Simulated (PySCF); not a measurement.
# Calculations on C2H8AlN

## 1. Relaxation

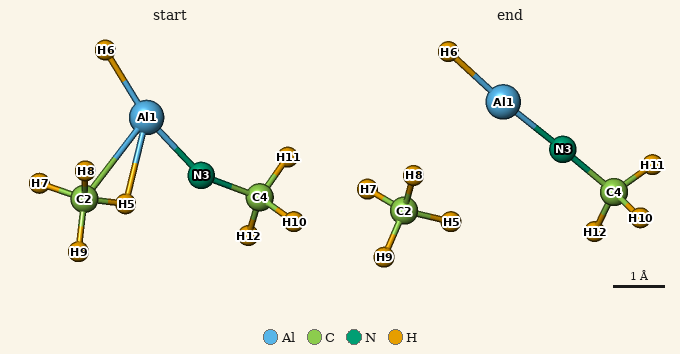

The structure of C₂H₈AlN (started from a transition state, displaced along its imaginary mode) before (left) and after (right) a relaxation, at one scale.

Style: ball-and-stick. Shown at a tilt.

The calculation used PySCF, RKS PBE0-D4/def2-TZVP, density fitting. 

Question: Summarise the run.

Answer: The largest move after the best rigid fit is that of H9, 0.83 Å. Largest moves by element: H 0.83 Å, N 0.76 Å, C 0.55 Å, Al 0.52 Å. Among the contacts that change: Al1–C2 2.301 → 3.340 Å, Al1–H5 1.859 → 2.818 Å, C2–H5 0.963 → 1.093 Å, Al1–H6 1.594 → 1.558 Å. Bonds break, among them: Al1–C2 (2.30 → 3.34 Å), Al1–H5 (1.86 → 2.82 Å). Among the angles between lasting bonds that change: Al1–N3–C4 153.4° → 178.6°, H5–C2–H9 96.2° → 108.7°, N3–Al1–H6 166.5° → 175.7°. The energy falls by 21.8 kcal/mol in 21 geometry steps.

## 2. Relaxation

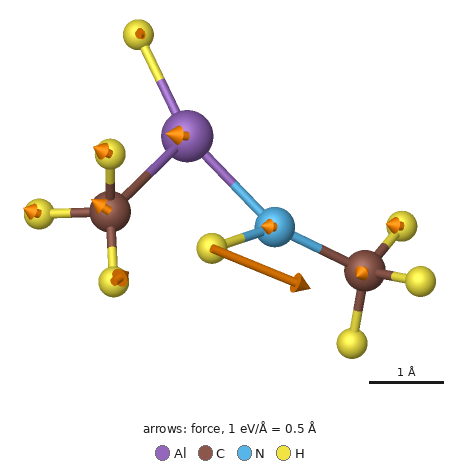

Starting geometry of C₂H₈AlN (started from a transition state, displaced along its imaginary mode) with the computed forces as orange arrows. A ball-and-stick model, seen at a tilt.

These are results of PySCF 2.14.0, RKS PBE0-D4/def2-TZVP, density fitting, not measurements. 

**What follows when this structure is relaxed?**

It isn't relaxed: the largest force vector, on an H atom, is 3.17 eV/Å. The final displacements follow the starting forces only in part (cosine between the two patterns 0.55). An H atom moves most after the best rigid fit: 1.33 Å. Largest moves by element: H 1.33 Å, C 0.55 Å, Al 0.55 Å, N 0.51 Å. Near-neighbour distances that change, for instance: C–H 1.612 → 3.344 Å, H–N 1.215 → 1.010 Å, Al–C 2.045 → 1.951 Å, Al–N 1.710 → 1.772 Å. Bond angles that change, for instance: Al–N–H 70.2° → 119.9°, N–Al–H 155.1° → 115.9°, C–Al–N 91.0° → 119.7°. Over 21 geometry steps the energy falls by 234.4 kJ/mol.

## 3. Reaction

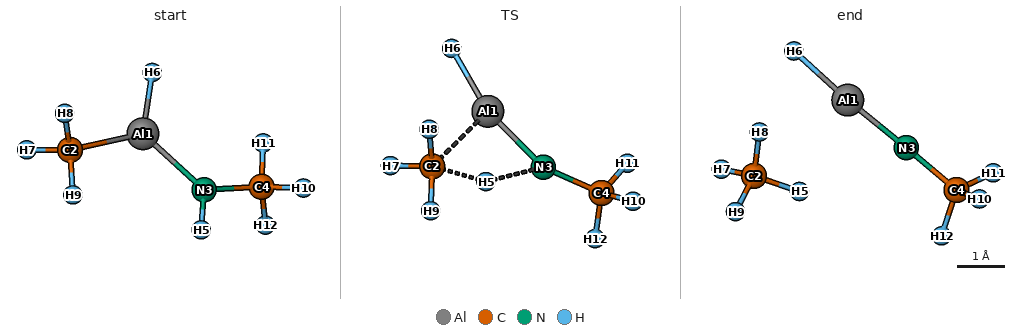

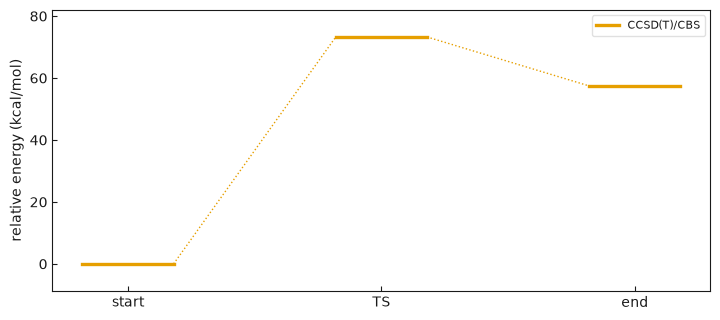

A reaction step of C₂H₈AlN, with its energy diagram. The picture is a ball-and-stick view, seen from a free direction. Dashed sticks mark bonds that form or break.

Stationary points at PBE0-D4/def2-TZVP, single-point energies with CCSD(T)/CBS (def2-TZVPP where no basis is named; PySCF 2.14.0). The energies are electronic, without zero-point or thermal terms, and both ends are the minima reached downhill from the saddle, with any fragments still in contact. CCSD(T)/CBS stands for a frozen-core estimate: MP2 correlation extrapolated from def2-TZVPP and def2-QZVPP, CCSD(T) minus MP2 from the smaller set.

Describe the step and its energetics.

Answer. Counted by bonded pieces, the start holds C₂H₈AlN and the end holds CH₄ + CH₄AlN. From the start over the saddle to the end, a bond forms: C2–H5 (3.34 → 1.29 → 1.09 Å). Bonds break: Al1–C2 (1.95 → 2.17 → 3.34 Å), N3–H5 (1.01 → 1.56 → 3.12 Å). The saddle has one imaginary mode, 1033i cm⁻¹. With CCSD(T)/CBS the barrier is 73.3 kcal/mol from the start and 15.8 kcal/mol from the end, and the end lies 57.4 kcal/mol above the start.

Wall-clock times with 12 atoms in the input, where recorded: PBE0-D4/def2-TZVP (2 runs), 10 min each; PBE0-D4/def2-TZVP vibrational analysis (3 runs), 11 to 12 min each. They ran on 4 threads of Intel Xeon at 2.5 GHz. The times give a sense of scale, and aren't a controlled comparison. The hosts were shared with other jobs.
